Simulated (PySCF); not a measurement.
**Run report: CH₆ClNSi, geometry relaxation**

CH₆ClNSi, computed with PBE0-D3(BJ)/def2-SVPD geometry optimisation, gas phase (PySCF 2.14.0).

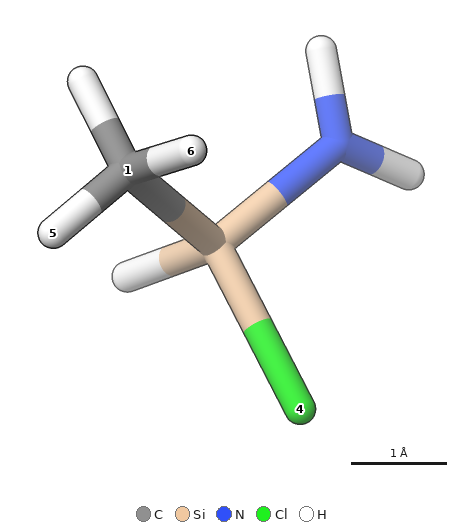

Fig. 1: The structure as given in the input (stick view, seen at a tilt; atoms are numbered from 1 in the order of the input). Bond lengths as drawn: Cl–Si 2.02 Å, C–H 1.09 Å, C–Si 1.89 Å, H–N 1.01 Å, H–Si 1.47 Å and N–Si 1.72 Å.

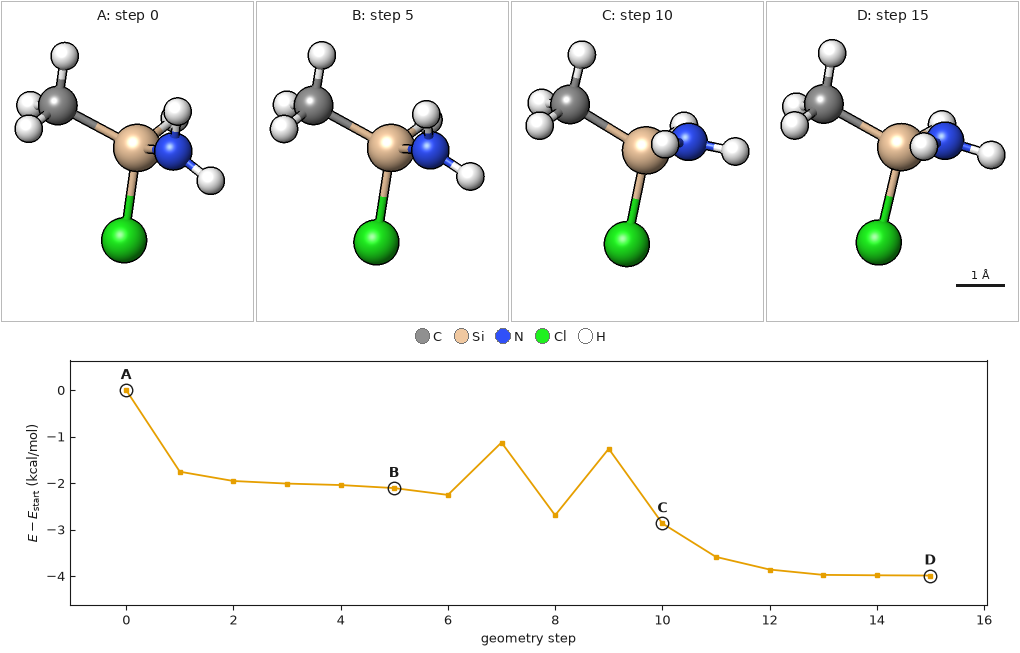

Fig. 2: Frames of the relaxation (ball-and-stick view, seen at a tilt) above the curves, on which the letters mark them (steps are counted from 0).

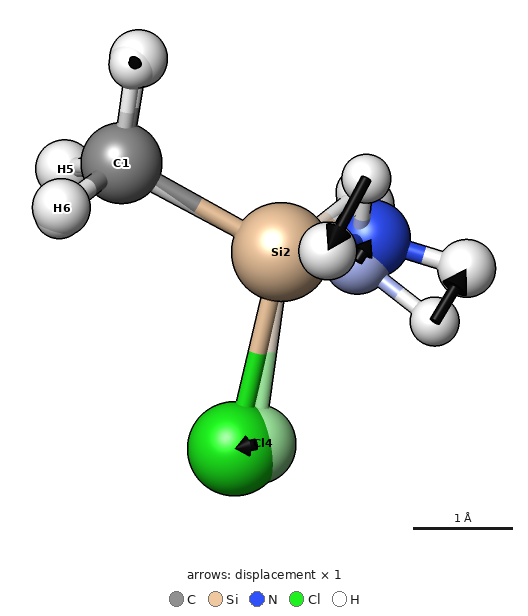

Fig. 3: Start (faint) and end (solid) with the displacements as black arrows, at true length (ball-and-stick view, seen at a tilt). The two geometries are laid on each other by the best rigid fit. Over 15 geometry steps the energy falls by 3.99 kcal/mol. Largest force component: 1.2 eV/Å at the start, 0.02 eV/Å at the end. The atom that moves furthest after the best rigid fit is H10 (0.88 Å). By element the largest moves are H 0.88 Å, N 0.27 Å, Cl 0.23 Å, C 0.05 Å, Si 0.04 Å. Distances before and after: Si2–Cl4 2.022 → 2.109 Å, C1–Si2 1.894 → 1.859 Å, Si2–H8 1.468 → 1.486 Å, C1–H5 1.086 → 1.099 Å. Among the angles that change: N3–Si2–Cl4 105.0° → 113.1°, N3–Si2–H8 116.0° → 107.9°, C1–Si2–Cl4 111.2° → 106.7°. (Atoms are counted from 1 in the order of the input.)

The input and output of the run follow.

**Input file**
```
{"job": {"xc": "PBE0", "basis": "def2-SVPD", "d3": "d3bj", "grid": 2, "kind": "geom"}, "charge": 0, "multiplicity": 1}
C     -0.247711     1.281746    -0.554651
Si    -0.432260    -0.527529    -0.026759
N      1.032592    -0.985482     0.749415
Cl    -1.861516    -0.732713     1.389405
H     -1.171317     1.663789    -0.978302
H      0.014212     1.914628     0.288533
H      0.527363     1.394572    -1.305960
H     -0.849137    -1.365337    -1.157454
H      1.072045    -1.830775     1.295418
H      1.915728    -0.812899     0.300355
```

The first line tells a small driver script what to run in PySCF; the rest is the geometry in Å.

Command:
```bash
OMP_NUM_THREADS=1 python <driver script> task.json out
```

**Output**
```
step   0  E = -845.58159747  max force = 0.022994
step   1  E = -845.58439281  max force = 0.008605
step   2  E = -845.58471184  max force = 0.003991
step   3  E = -845.58480023  max force = 0.001397
step   4  E = -845.58485043  max force = 0.001932
step   5  E = -845.58495510  max force = 0.004337
step   6  E = -845.58518830  max force = 0.006739
step   7  E = -845.58339211  max force = 0.027291
step   8  E = -845.58588671  max force = 0.012444
step   9  E = -845.58360617  max force = 0.025429
step  10  E = -845.58616559  max force = 0.016564
step  11  E = -845.58731382  max force = 0.006724
step  12  E = -845.58774665  max force = 0.004138
step  13  E = -845.58793028  max force = 0.001372
step  14  E = -845.58794433  max force = 0.000874
step  15  E = -845.58795341  max force = 0.000381
optimisation converged
```

**Trajectory as extended XYZ (Å, eV, eV/Å), 16 frames, from step=0 to step=15**
```
10
Properties=species:S:1:pos:R:3:forces:R:3 step=0 energy=-23009.44726
C    -0.2477    1.2817   -0.5546   -0.2491  -0.8253   0.2364
Si   -0.4323   -0.5275   -0.0268    1.0356   1.1824  -0.5705
N     1.0326   -0.9855    0.7494    0.0232  -0.1269   0.0550
Cl   -1.8615   -0.7327    1.3894   -0.9694  -0.1447   0.8032
H    -1.1713    1.6638   -0.9783   -0.4426   0.1196  -0.2239
H     0.0142    1.9146    0.2885    0.1165   0.1525   0.4352
H     0.5274    1.3946   -1.3060    0.4050  -0.0287  -0.3988
H    -0.8491   -1.3653   -1.1575   -0.1876  -0.2605  -0.3503
H     1.0720   -1.8308    1.2954   -0.0004  -0.1838   0.1329
H     1.9157   -0.8129    0.3004    0.2689   0.1154  -0.1191
10
Properties=species:S:1:pos:R:3:forces:R:3 step=1 energy=-23009.52332
C    -0.4406    0.9504   -0.4278    0.1715   0.0589   0.0996
Si   -0.4828   -0.8075    0.1857   -0.4425  -0.0815   0.0162
N     1.0010   -1.2509    0.9409    0.0189   0.0554  -0.0645
Cl   -1.9883   -1.0320    1.6507    0.2683   0.0516  -0.1916
H    -1.4032    1.2576   -0.8612   -0.0130  -0.1075   0.0292
H    -0.2002    1.6349    0.3995   -0.0036   0.0053  -0.0255
H     0.3304    1.0713   -1.2067   -0.0136  -0.0260   0.0262
H    -0.9456   -1.7194   -0.9067    0.0435   0.0154   0.0594
H     1.0675   -2.1010    1.4841    0.0007  -0.0009   0.0012
H     1.8885   -1.0051    0.5206   -0.0301   0.0295   0.0497
10
Properties=species:S:1:pos:R:3:forces:R:3 step=2 energy=-23009.53201
C    -0.4321    0.9446   -0.4209    0.0791   0.0601   0.0190
Si   -0.4953   -0.8123    0.1769   -0.2052  -0.0393   0.0962
N     0.9915   -1.2417    0.9317    0.0247  -0.0393  -0.0191
Cl   -1.9800   -1.0302    1.6488    0.1215   0.0219  -0.1083
H    -1.3974    1.2436   -0.8518   -0.0155  -0.0136  -0.0102
H    -0.1904    1.6282    0.4062   -0.0141  -0.0155  -0.0098
H     0.3384    1.0601   -1.1999   -0.0127  -0.0079  -0.0030
H    -0.9531   -1.7262   -0.9110    0.0065  -0.0003   0.0088
H     1.0670   -2.0898    1.4770    0.0195   0.0019  -0.0053
H     1.8778   -0.9782    0.5220   -0.0038   0.0320   0.0317
10
Properties=species:S:1:pos:R:3:forces:R:3 step=3 energy=-23009.53441
C    -0.4283    0.9426   -0.4182    0.0035  -0.0009  -0.0227
Si   -0.5039   -0.8164    0.1751   -0.0013   0.0141   0.0718
N     0.9874   -1.2411    0.9271   -0.0094  -0.0601  -0.0255
Cl   -1.9762   -1.0313    1.6470    0.0073   0.0047  -0.0219
H    -1.3942    1.2402   -0.8500    0.0007   0.0149  -0.0088
H    -0.1865    1.6244    0.4091   -0.0081  -0.0028   0.0077
H     0.3414    1.0537   -1.1980   -0.0031   0.0001  -0.0064
H    -0.9603   -1.7288   -0.9129   -0.0049  -0.0081  -0.0047
H     1.0745   -2.0902    1.4688    0.0149   0.0026  -0.0095
H     1.8725   -0.9550    0.5311    0.0004   0.0354   0.0199
10
Properties=species:S:1:pos:R:3:forces:R:3 step=4 energy=-23009.53578
C    -0.4269    0.9407   -0.4169   -0.0293  -0.0275  -0.0277
Si   -0.5092   -0.8189    0.1770    0.0993   0.0334   0.0132
N     0.9856   -1.2435    0.9231   -0.0234  -0.0556  -0.0315
Cl   -1.9772   -1.0329    1.6461   -0.0546  -0.0024   0.0337
H    -1.3917    1.2398   -0.8509    0.0075   0.0174  -0.0013
H    -0.1855    1.6218    0.4107   -0.0017   0.0065   0.0080
H     0.3429    1.0480   -1.1970    0.0045   0.0032  -0.0009
H    -0.9650   -1.7294   -0.9126   -0.0089  -0.0114  -0.0005
H     1.0849   -2.0961    1.4568    0.0089   0.0012  -0.0107
H     1.8685   -0.9313    0.5428   -0.0023   0.0352   0.0176
10
Properties=species:S:1:pos:R:3:forces:R:3 step=5 energy=-23009.53863
C    -0.4252    0.9355   -0.4146   -0.0664  -0.0520  -0.0189
Si   -0.5187   -0.8245    0.1825    0.2230   0.0513  -0.1066
N     0.9834   -1.2510    0.9118   -0.0322  -0.0397  -0.0398
Cl   -1.9836   -1.0366    1.6452   -0.1405  -0.0088   0.1168
H    -1.3866    1.2398   -0.8531    0.0122   0.0111   0.0114
H    -0.1845    1.6169    0.4129    0.0090   0.0172   0.0026
H     0.3460    1.0350   -1.1941    0.0159   0.0072   0.0095
H    -0.9746   -1.7321   -0.9097   -0.0127  -0.0155   0.0155
H     1.1125   -2.1139    1.4208   -0.0025  -0.0042  -0.0099
H     1.8579   -0.8710    0.5774   -0.0058   0.0335   0.0193
10
Properties=species:S:1:pos:R:3:forces:R:3 step=6 energy=-23009.54497
C    -0.4239    0.9247   -0.4104   -0.1080  -0.0679   0.0012
Si   -0.5322   -0.8356    0.1909    0.3465   0.0690  -0.2792
N     0.9844   -1.2659    0.8808   -0.0174  -0.0231  -0.0683
Cl   -1.9966   -1.0434    1.6453   -0.2481  -0.0054   0.2223
H    -1.3798    1.2386   -0.8548    0.0121  -0.0019   0.0294
H    -0.1833    1.6081    0.4155    0.0228   0.0266  -0.0051
H     0.3496    1.0118   -1.1889    0.0275   0.0108   0.0246
H    -0.9918   -1.7412   -0.9014   -0.0055  -0.0249   0.0433
H     1.1738   -2.1494    1.3297   -0.0251  -0.0209   0.0008
H     1.8264   -0.7494    0.6723   -0.0049   0.0378   0.0309
10
Properties=species:S:1:pos:R:3:forces:R:3 step=7 energy=-23009.49609
C    -0.4583    0.9122   -0.3990   -0.5055  -0.0860   0.0929
Si   -0.5230   -0.8559    0.2196    0.2779   0.2750  -1.4034
N     1.0845   -1.2193    0.6627    0.3683  -0.0708   0.3469
Cl   -1.9646   -1.1083    1.6575   -0.4936   0.0339   0.6940
H    -1.4124    1.2174   -0.8550   -0.0336  -0.0251   0.0871
H    -0.2455    1.6207    0.4143    0.1222   0.0389  -0.0400
H     0.3113    0.9848   -1.1818    0.0900  -0.0133   0.1462
H    -0.9640   -1.7844   -0.8580    0.1384  -0.0442   0.0171
H     1.5036   -2.1273    0.7425   -0.1834  -0.5253  -0.1186
H     1.4948   -0.6417    1.3763    0.2193   0.4168   0.1779
10
Properties=species:S:1:pos:R:3:forces:R:3 step=8 energy=-23009.56398
C    -0.4314    0.9086   -0.4045   -0.2195  -0.0723   0.0424
Si   -0.5417   -0.8544    0.2029    0.4055   0.1146  -0.6399
N     1.0143   -1.2793    0.7826    0.1109  -0.0005  -0.1001
Cl   -2.0019   -1.0626    1.6510   -0.3985   0.0354   0.4061
H    -1.3825    1.2328   -0.8524   -0.0037  -0.0220   0.0647
H    -0.1926    1.5998    0.4162    0.0551   0.0364  -0.0200
H     0.3410    0.9803   -1.1852    0.0468   0.0040   0.0679
H    -1.0071   -1.7658   -0.8808    0.0702  -0.0531   0.0776
H     1.3250   -2.1914    1.0729   -0.1041  -0.1447   0.0360
H     1.7034   -0.5698    0.9762    0.0374   0.1021   0.0652
10
Properties=species:S:1:pos:R:3:forces:R:3 step=9 energy=-23009.50192
C    -0.4789    0.9210   -0.4005   -0.3868  -0.0454   0.1237
Si   -0.4982   -0.8474    0.2157   -0.0654   0.1987  -1.3076
N     1.1147   -1.2090    0.6416    0.4017  -0.0257   0.5755
Cl   -1.9581   -1.0950    1.6589   -0.2523   0.0318   0.5142
H    -1.4386    1.2163   -0.8505   -0.0374  -0.0713   0.0706
H    -0.2735    1.6344    0.4118    0.1175   0.0020  -0.0443
H     0.2914    1.0088   -1.1809    0.0770   0.0041   0.1161
H    -0.9189   -1.7981   -0.8502    0.0913  -0.0075  -0.0089
H     1.5160   -2.1286    0.6949   -0.1947  -0.4932  -0.1915
H     1.4706   -0.7042    1.4382    0.2491   0.4065   0.1520
10
Properties=species:S:1:pos:R:3:forces:R:3 step=10 energy=-23009.57156
C    -0.4540    0.9114   -0.4039   -0.2550  -0.0424   0.0883
Si   -0.5227   -0.8548    0.2060    0.1732   0.1086  -0.8518
N     1.0615   -1.2630    0.7055    0.2395   0.0643   0.1104
Cl   -1.9855   -1.0709    1.6571   -0.3119   0.0511   0.4174
H    -1.4093    1.2278   -0.8483   -0.0224  -0.0554   0.0714
H    -0.2244    1.6122    0.4124    0.0771   0.0164  -0.0330
H     0.3160    0.9891   -1.1862    0.0547   0.0045   0.0862
H    -0.9739   -1.7862   -0.8654    0.1073  -0.0398   0.0568
H     1.4218   -2.1857    0.8808   -0.1636  -0.2670  -0.0095
H     1.5972   -0.5817    1.2210    0.1012   0.1597   0.0638
10
Properties=species:S:1:pos:R:3:forces:R:3 step=11 energy=-23009.60281
C    -0.4788    0.9210   -0.4111    0.1269   0.0998   0.1194
Si   -0.4887   -0.8432    0.1871   -0.3458  -0.1492  -0.2581
N     1.0799   -1.2904    0.7134    0.1945   0.2733   0.1068
Cl   -1.9935   -1.0250    1.6604    0.1273   0.0477  -0.0161
H    -1.4427    1.2341   -0.8356   -0.0310  -0.1349   0.0330
H    -0.2422    1.6214    0.4064    0.0240  -0.0524  -0.0321
H     0.2923    1.0254   -1.1897   -0.0042   0.0311   0.0013
H    -0.9299   -1.8046   -0.8628    0.0509   0.0127   0.0655
H     1.3692   -2.2346    0.9263   -0.1154  -0.0048  -0.0135
H     1.6610   -0.6060    1.1847   -0.0273  -0.1232  -0.0063
10
Properties=species:S:1:pos:R:3:forces:R:3 step=12 energy=-23009.61459
C    -0.4817    0.9229   -0.4107    0.0863   0.0749   0.0270
Si   -0.4827   -0.8427    0.1711   -0.2128  -0.0894  -0.0902
N     1.0907   -1.2784    0.6976    0.1150   0.1471   0.0687
Cl   -1.9689   -1.0177    1.6639    0.0872   0.0251  -0.0326
H    -1.4570    1.2179   -0.8207   -0.0261  -0.0530   0.0124
H    -0.2443    1.6160    0.4112    0.0040  -0.0352  -0.0036
H     0.2809    1.0450   -1.1952   -0.0243   0.0182  -0.0013
H    -0.9144   -1.8154   -0.8680    0.0290   0.0039   0.0224
H     1.3598   -2.2306    0.8994   -0.0602  -0.0400  -0.0014
H     1.6441   -0.6188    1.2305    0.0017  -0.0516  -0.0014
10
Properties=species:S:1:pos:R:3:forces:R:3 step=13 energy=-23009.61959
C    -0.4860    0.9283   -0.4127    0.0156   0.0000  -0.0396
Si   -0.4729   -0.8416    0.1527   -0.0325   0.0119   0.0705
N     1.1037   -1.2694    0.6868    0.0141  -0.0192  -0.0046
Cl   -1.9380   -1.0098    1.6650    0.0230   0.0008  -0.0341
H    -1.4761    1.2029   -0.8012   -0.0101   0.0190   0.0032
H    -0.2473    1.6091    0.4174   -0.0078  -0.0083   0.0167
H     0.2608    1.0756   -1.2072   -0.0200   0.0031  -0.0077
H    -0.8944   -1.8261   -0.8755    0.0081  -0.0038  -0.0179
H     1.3399   -2.2324    0.8835   -0.0021  -0.0166   0.0020
H     1.6369   -0.6383    1.2701    0.0117   0.0131   0.0115
10
Properties=species:S:1:pos:R:3:forces:R:3 step=14 energy=-23009.61997
C    -0.4885    0.9299   -0.4135    0.0057  -0.0056  -0.0233
Si   -0.4695   -0.8405    0.1520   -0.0212   0.0086   0.0449
N     1.1076   -1.2697    0.6858    0.0047  -0.0141   0.0029
Cl   -1.9344   -1.0102    1.6629    0.0152  -0.0009  -0.0233
H    -1.4815    1.2030   -0.7962   -0.0052   0.0111   0.0064
H    -0.2493    1.6084    0.4184   -0.0018  -0.0022   0.0083
H     0.2533    1.0820   -1.2114   -0.0109   0.0018  -0.0047
H    -0.8880   -1.8258   -0.8772    0.0077  -0.0011  -0.0139
H     1.3396   -2.2347    0.8792   -0.0013  -0.0073  -0.0013
H     1.6371   -0.6443    1.2791    0.0071   0.0097   0.0040
10
Properties=species:S:1:pos:R:3:forces:R:3 step=15 energy=-23009.62021
C    -0.4909    0.9315   -0.4138   -0.0092  -0.0078   0.0071
Si   -0.4664   -0.8397    0.1513    0.0196  -0.0010  -0.0029
N     1.1096   -1.2719    0.6892   -0.0130   0.0004  -0.0089
Cl   -1.9321   -1.0141    1.6573   -0.0116  -0.0025   0.0021
H    -1.4884    1.2045   -0.7853    0.0010  -0.0001   0.0087
H    -0.2478    1.6061    0.4206    0.0072   0.0069  -0.0056
H     0.2418    1.0898   -1.2185    0.0022  -0.0017   0.0009
H    -0.8803   -1.8224   -0.8832    0.0070   0.0003   0.0008
H     1.3364   -2.2385    0.8827    0.0039   0.0106  -0.0005
H     1.6445   -0.6472    1.2788   -0.0071  -0.0051  -0.0017
```

**Results in brief**

```json
{"quantity": "outcome", "value": "converged"}
{"quantity": "total energy", "value": "−845.587953 hartree"}
{"quantity": "dipole moment", "value": "2.26 D"}
{"quantity": "point group", "value": "C1"}
{"quantity": "hardware", "value": "1 CPU thread, shared host"}
{"quantity": "wall time", "value": "4.8 min"}
{"quantity": "peak memory", "value": "0.57 GiB"}
```

Hardware used: one thread of AMD EPYC 7571. The machine was shared with other jobs.
